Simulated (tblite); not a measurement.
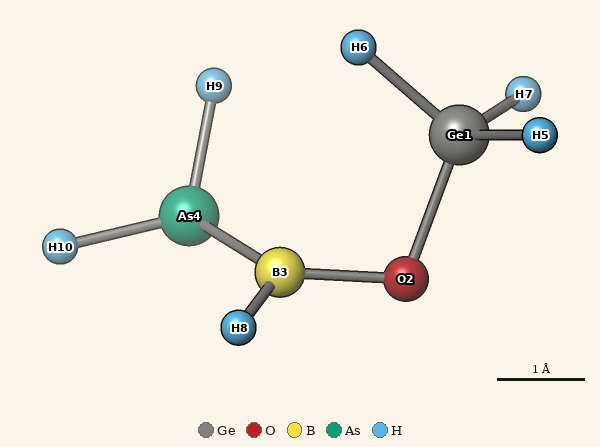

Figure 1. The structure as given in the input (ball-and-stick view, seen at a tilt; atoms are numbered from 1 in the order of the input). Sticks mark near contacts.

**Run report: GeBAsH6O, geometry relaxation**

- system: GeBAsH6O, SMILES [GeH3][O]B[AsH2]
- method: GFN2-xTB geometry optimisation, gas phase (tblite 0.8.0)

It belongs to a series of runs on one base structure; here: H on B replaced by OGeH3.

The input:
```
{"job": {"kind": "relax", "xc": "GFN2-xTB", "basis": "xTB"}, "charge": 0, "multiplicity": 1}
Ge    -1.636300     0.111100     0.148100
O     -0.427300    -1.082100     0.668100
B      0.670800    -1.010200    -0.293900
As     1.974600     0.555300    -0.064800
H     -2.929100    -0.700900    -0.183700
H     -1.181300     0.844200    -1.150700
H     -1.885200     1.192300     1.220000
H      0.944700    -1.998100    -0.859300
H      1.245700     1.853300    -0.457700
H      3.232300     0.239700    -0.901500
```

The first line tells a small driver script what to run in tblite; the rest is the geometry in Å.

Run on 1 CPU thread, shared host.

Command:
```bash
OMP_NUM_THREADS=1 python <driver script> task.json out
```

What the program printed:
```
step      E/eV     max force
  0    -344.06726    2.939
  1    -344.31153    1.972
  2    -344.59857    3.766
  3    -344.79680    1.398
  4    -344.98567    0.998
  5    -345.05015    0.904
  6    -345.18393    0.919
  7    -345.21182    0.536
  8    -345.23807    0.418
  9    -345.25781    0.559
 10    -345.29745    0.515
 11    -345.32679    0.603
 12    -345.35425    0.555
 13    -345.38197    0.443
 14    -345.40027    0.463
 15    -345.41390    0.414
 16    -345.43011    0.318
 17    -345.44235    0.296
 18    -345.45615    0.323
 19    -345.46952    0.329
 20    -345.47952    0.278
 21    -345.48652    0.266
 22    -345.49310    0.297
 23    -345.50191    0.368
 24    -345.51262    0.353
 25    -345.52185    0.328
 26    -345.52856    0.165
 27    -345.53105    0.119
 28    -345.53230    0.102
 29    -345.53357    0.106
 30    -345.53489    0.109
 31    -345.53601    0.103
 32    -345.53661    0.058
 33    -345.53686    0.040
 34    -345.53705    0.039
 35    -345.53727    0.050
 36    -345.53748    0.049
 37    -345.53761    0.026
 38    -345.53767    0.021
 39    -345.53771    0.023
 40    -345.53778    0.035
 41    -345.53789    0.047
 42    -345.53801    0.045
 43    -345.53810    0.031
 44    -345.53816    0.022
 45    -345.53822    0.023
 46    -345.53831    0.036
 47    -345.53843    0.044
 48    -345.53856    0.041
 49    -345.53869    0.029
 50    -345.53882    0.033
 51    -345.53897    0.043
 52    -345.53912    0.043
 53    -345.53924    0.033
 54    -345.53932    0.026
 55    -345.53938    0.027
 56    -345.53947    0.029
 57    -345.53959    0.034
 58    -345.53972    0.033
 59    -345.53981    0.029
 60    -345.53987    0.020
 61    -345.53992    0.027
 62    -345.53998    0.027
 63    -345.54003    0.023
 64    -345.54006    0.017
 65    -345.54007    0.009
```

Trajectory as extended XYZ (Å, eV, eV/Å), 10 of the 66 frames kept, from step=0 to step=65:
```
10
Properties=species:S:1:pos:R:3:forces:R:3 step=0 energy=-344.06726
Ge   -1.6363    0.1111    0.1481   -0.7510   0.0690  -0.0430
O    -0.4273   -1.0821    0.6681    1.2980   0.9450  -2.4620
B     0.6708   -1.0102   -0.2939   -0.6620   0.2160   1.6610
As    1.9746    0.5553   -0.0648   -0.1040  -0.7110   1.8450
H    -2.9291   -0.7009   -0.1837    0.5920   0.2950   0.2380
H    -1.1813    0.8442   -1.1507   -0.1550  -0.2970   0.4130
H    -1.8852    1.1923    1.2200    0.1420  -0.4090  -0.1690
H     0.9447   -1.9981   -0.8593    0.0050  -0.0760   0.0340
H     1.2457    1.8533   -0.4577    0.4430  -0.5340  -0.7960
H     3.2323    0.2397   -0.9015   -0.8090   0.5000  -0.7220
10
Properties=species:S:1:pos:R:3:forces:R:3 step=7 energy=-345.21182
Ge   -1.7293    0.1881    0.1075   -0.1420  -0.2350   0.0040
O    -0.4517   -0.9497    0.3569    0.3140  -0.0150  -0.2550
B     0.7778   -1.0022   -0.1823   -0.2220   0.0980   0.2580
As    2.1029    0.5387    0.2168   -0.1970  -0.1620   0.0750
H    -2.9040   -0.7135   -0.1322   -0.0280   0.1020   0.0940
H    -1.2362    0.8423   -1.1233   -0.1740   0.3920  -0.3220
H    -1.8624    1.1322    1.2564   -0.0110   0.0250   0.1510
H     0.9849   -1.9842   -0.8144    0.3740   0.1230   0.1470
H     1.3668    1.5974   -0.5839   -0.1830  -0.1540   0.1150
H     2.9601    0.3556   -0.9769    0.2690  -0.1750  -0.2670
10
Properties=species:S:1:pos:R:3:forces:R:3 step=14 energy=-345.40027
Ge   -1.7593    0.2336    0.0541   -0.1130  -0.3050   0.1290
O    -0.4629   -0.9226    0.1863    0.3470   0.0630  -0.3000
B     0.8362   -0.9903   -0.1235   -0.2450   0.0690  -0.0260
As    2.1630    0.4945    0.2259   -0.0400   0.3050   0.0100
H    -2.9518   -0.6872   -0.0729    0.1400   0.1660  -0.0340
H    -1.4237    1.0126   -1.1818   -0.1160   0.0710   0.0080
H    -1.8518    1.0813    1.2949    0.0780   0.0230  -0.0170
H     1.2266   -1.9422   -0.6916   -0.0650  -0.3630   0.1020
H     1.2616    1.4527   -0.5346    0.1100   0.0320   0.0830
H     2.9712    0.2723   -1.0321   -0.0970  -0.0600   0.0450
10
Properties=species:S:1:pos:R:3:forces:R:3 step=22 energy=-345.49310
Ge   -1.7507    0.2297    0.0375   -0.1820  -0.0440   0.0010
O    -0.4170   -0.8816   -0.0598   -0.1450  -0.0390   0.0150
B     0.9008   -1.0010   -0.1472   -0.2960  -0.0150   0.0240
As    2.1696    0.5218    0.2364    0.0230   0.0480  -0.0240
H    -2.9623   -0.6631   -0.0627    0.1860   0.0210   0.0320
H    -1.6241    1.1186   -1.1570    0.0100   0.0790  -0.0890
H    -1.7721    1.0399    1.3118    0.1420  -0.1110  -0.0180
H     1.2930   -2.0558   -0.5062    0.0810  -0.0720   0.0750
H     1.2441    1.4740   -0.5017    0.1450   0.0010   0.0180
H     2.9275    0.2222   -1.0266    0.0360   0.1320  -0.0340
10
Properties=species:S:1:pos:R:3:forces:R:3 step=29 energy=-345.53357
Ge   -1.7637    0.2418    0.0096   -0.0520  -0.0280  -0.0530
O    -0.4605   -0.8993   -0.1490    0.0920  -0.0390   0.0030
B     0.8597   -1.0190   -0.1577   -0.0390   0.0430  -0.0050
As    2.1456    0.5099    0.2272    0.0880  -0.0590  -0.0050
H    -2.9370   -0.6843   -0.0548   -0.0310   0.0410   0.0200
H    -1.6969    1.1766   -1.1651    0.0100  -0.0090   0.0210
H    -1.6647    0.9808    1.3172    0.0520  -0.0400  -0.0230
H     1.2922   -2.1038   -0.3748   -0.0480   0.0560   0.0270
H     1.3008    1.5315   -0.4924   -0.0500   0.0140  -0.0240
H     2.9333    0.2704   -1.0355   -0.0210   0.0210   0.0380
10
Properties=species:S:1:pos:R:3:forces:R:3 step=36 energy=-345.53748
Ge   -1.7681    0.2340   -0.0044    0.0060   0.0420  -0.0240
O    -0.4586   -0.8969   -0.1784   -0.0110  -0.0140   0.0020
B     0.8595   -1.0127   -0.1553    0.0230  -0.0030  -0.0010
As    2.1540    0.5095    0.2292   -0.0300   0.0090  -0.0040
H    -2.9543   -0.6747   -0.0465   -0.0140   0.0030  -0.0020
H    -1.7156    1.1885   -1.1636    0.0020  -0.0290   0.0090
H    -1.6241    0.9511    1.3078    0.0160  -0.0040   0.0130
H     1.2876   -2.1026   -0.3397    0.0060   0.0000  -0.0020
H     1.2985    1.5315   -0.4873   -0.0030  -0.0010   0.0140
H     2.9300    0.2770   -1.0372    0.0040  -0.0050  -0.0050
10
Properties=species:S:1:pos:R:3:forces:R:3 step=43 energy=-345.53810
Ge   -1.7658    0.2360   -0.0044    0.0300  -0.0080  -0.0010
O    -0.4617   -0.9055   -0.1761   -0.0010   0.0050  -0.0090
B     0.8580   -1.0132   -0.1572   -0.0160  -0.0080   0.0130
As    2.1460    0.5127    0.2295   -0.0070  -0.0080   0.0030
H    -2.9609   -0.6618   -0.0469   -0.0050  -0.0020   0.0100
H    -1.7076    1.1769   -1.1722    0.0070   0.0070   0.0100
H    -1.6068    0.9461    1.3110   -0.0010   0.0070  -0.0180
H     1.2906   -2.1012   -0.3409    0.0110  -0.0050  -0.0060
H     1.2899    1.5356   -0.4833   -0.0050   0.0000  -0.0050
H     2.9272    0.2792   -1.0348   -0.0110   0.0120   0.0030
10
Properties=species:S:1:pos:R:3:forces:R:3 step=51 energy=-345.53897
Ge   -1.7527    0.2347   -0.0084    0.0270  -0.0090   0.0090
O    -0.4652   -0.9290   -0.1863   -0.0370   0.0210   0.0090
B     0.8553   -1.0237   -0.1563    0.0030   0.0080  -0.0210
As    2.1237    0.5152    0.2363    0.0220   0.0020   0.0250
H    -2.9651   -0.6382   -0.0340   -0.0050  -0.0250   0.0010
H    -1.6883    1.1709   -1.1779    0.0070   0.0120  -0.0090
H    -1.5766    0.9505    1.3010    0.0110   0.0080  -0.0080
H     1.3045   -2.1035   -0.3449   -0.0050  -0.0200   0.0020
H     1.2657    1.5345   -0.4779   -0.0300   0.0010  -0.0040
H     2.9076    0.2932   -1.0271    0.0070   0.0020  -0.0050
10
Properties=species:S:1:pos:R:3:forces:R:3 step=58 energy=-345.53972
Ge   -1.7418    0.2365   -0.0116   -0.0170  -0.0070   0.0160
O    -0.4683   -0.9399   -0.1915    0.0100  -0.0160  -0.0090
B     0.8528   -1.0328   -0.1628    0.0090   0.0170   0.0270
As    2.1067    0.5166    0.2441    0.0010  -0.0040  -0.0190
H    -2.9614   -0.6311   -0.0230    0.0250   0.0150  -0.0010
H    -1.6691    1.1691   -1.1835   -0.0100   0.0020  -0.0180
H    -1.5459    0.9623    1.2898    0.0010  -0.0010  -0.0010
H     1.3078   -2.1112   -0.3476   -0.0190  -0.0060  -0.0100
H     1.2317    1.5261   -0.4693   -0.0010  -0.0110   0.0100
H     2.8961    0.3091   -1.0199    0.0020   0.0110   0.0070
10
Properties=species:S:1:pos:R:3:forces:R:3 step=65 energy=-345.54007
Ge   -1.7343    0.2395   -0.0131   -0.0080  -0.0010  -0.0030
O    -0.4677   -0.9446   -0.1976    0.0050   0.0020   0.0070
B     0.8531   -1.0374   -0.1609    0.0050  -0.0040  -0.0060
As    2.1004    0.5163    0.2476   -0.0010  -0.0030   0.0010
H    -2.9541   -0.6248   -0.0176   -0.0020   0.0030   0.0050
H    -1.6676    1.1662   -1.1909   -0.0040   0.0000  -0.0050
H    -1.5285    0.9677    1.2853    0.0010   0.0020  -0.0040
H     1.3042   -2.1166   -0.3497    0.0020  -0.0020  -0.0010
H     1.2120    1.5168   -0.4615    0.0060   0.0010   0.0060
H     2.8914    0.3216   -1.0170   -0.0030   0.0030   0.0000
```

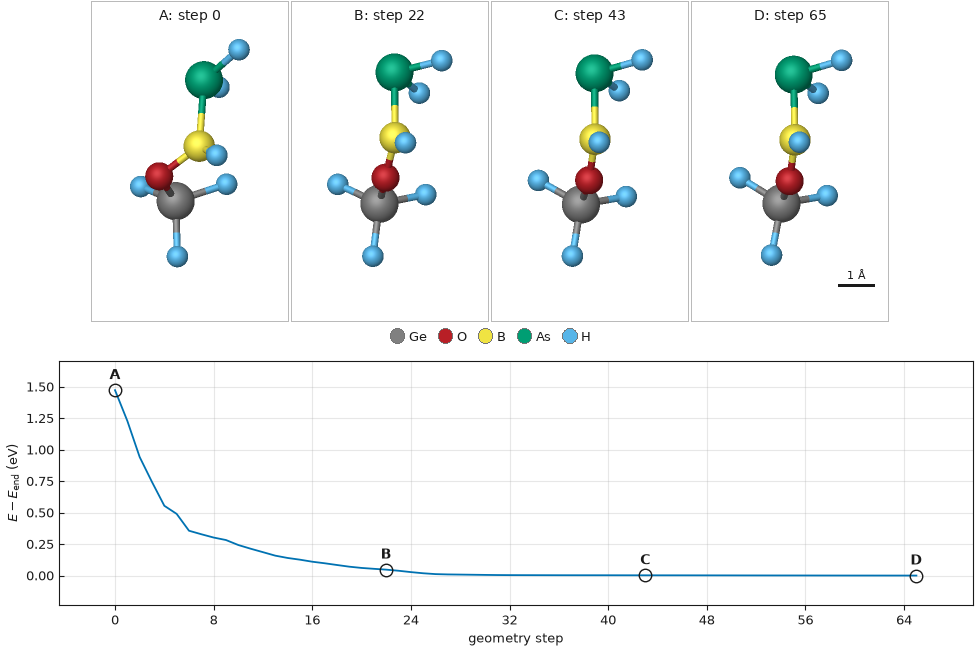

Figure 2. Frames of the relaxation (ball-and-stick view, seen at an oblique angle) above the curves, on which the letters mark them (steps are counted from 0).

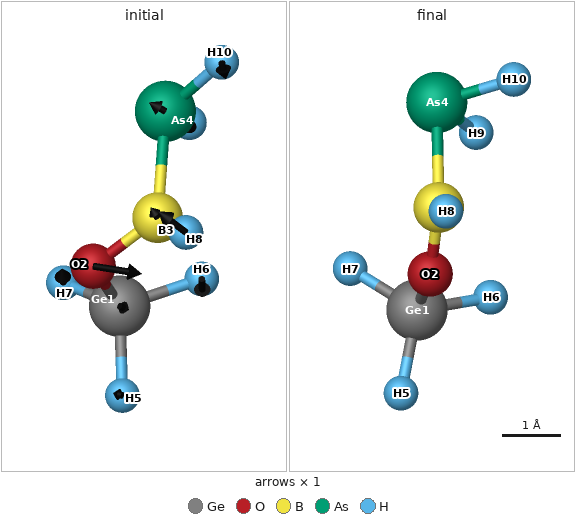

Figure 3. Before (left) and after (right) the relaxation, at one scale (ball-and-stick view, seen at an oblique angle). The black arrows give the displacements, at true length. The energy falls by 1.473 eV in 65 geometry steps. Largest force component: 2.5 eV/Å at the start, 0.008 eV/Å at the end. O2 moves most after the best rigid fit: 0.87 Å. By element the largest moves are O 0.87 Å, H 0.65 Å, As 0.33 Å, B 0.23 Å, Ge 0.23 Å. Among the contacts that change: O2–B3 1.462 → 1.325 Å, Ge1–H5 1.562 → 1.495 Å, Ge1–H6 1.559 → 1.500 Å, Ge1–H7 1.543 → 1.503 Å. Among the angles that change: Ge1–O2–B3 106.6° → 140.3°, H9–As4–H10 114.8° → 90.0°, B3–As4–H9 108.3° → 92.9°. (Atoms are counted from 1 in the order of the input.)

Results in brief:

```json
{"quantity": "outcome", "value": "converged"}
{"quantity": "total energy", "value": "−345.5401 eV"}
{"quantity": "wall time", "value": "0.97 s"}
{"quantity": "peak memory", "value": "0.18 GiB"}
```

Hardware used: one thread of Intel Xeon at 2.5 GHz. The machine was shared with other jobs.
